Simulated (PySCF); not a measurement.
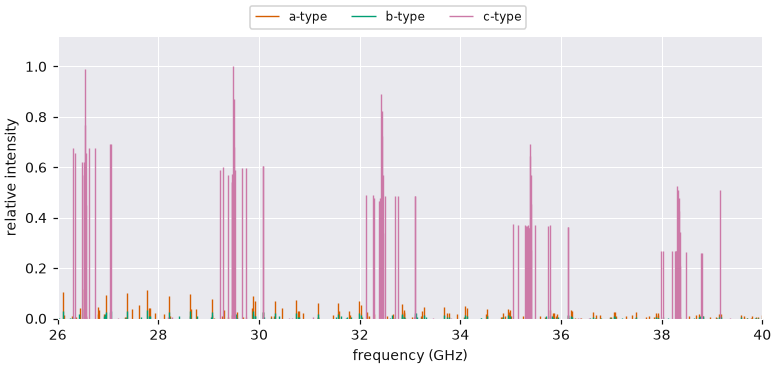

Si₃PH₈F, SMILES F[Si]([SiH3])([SiH3])P. Simulated rotational absorption lines between 26 and 40 GHz at 3 K: rigid rotor with the equilibrium constants and dipole of one optimised conformer (PBE0-D3(BJ)/def2-SVP, PySCF), commonest isotopes; no centrifugal distortion, hyperfine structure, internal rotation or nuclear-spin weights; lines within 1 MHz of each other are summed. Lines of different type are drawn apart.

What are the rotational constants, and what kind of rotor is it?

Rotational constants A, B, C = 1.513, 1.441, 1.052 GHz; Ray's κ = 0.69, an asymmetric top on the oblate side.

Which dipole components drive the lines?

|μa|, |μb|, |μc| = 0.58, 0.33, 1.50 D; c-type lines carry 88 % of the intensity in this range.

Note: coarse grid, loose stop and no frequency check, small forces are noise and the end may be a saddle.

Timing: the PBE0-D3(BJ)/def2-SVP geometry optimisation behind this (13 atoms in its input) took 53 s (wall time) on one thread of Arm Neoverse V1, with a peak memory of 0.5 GiB. The host was shared with other jobs.
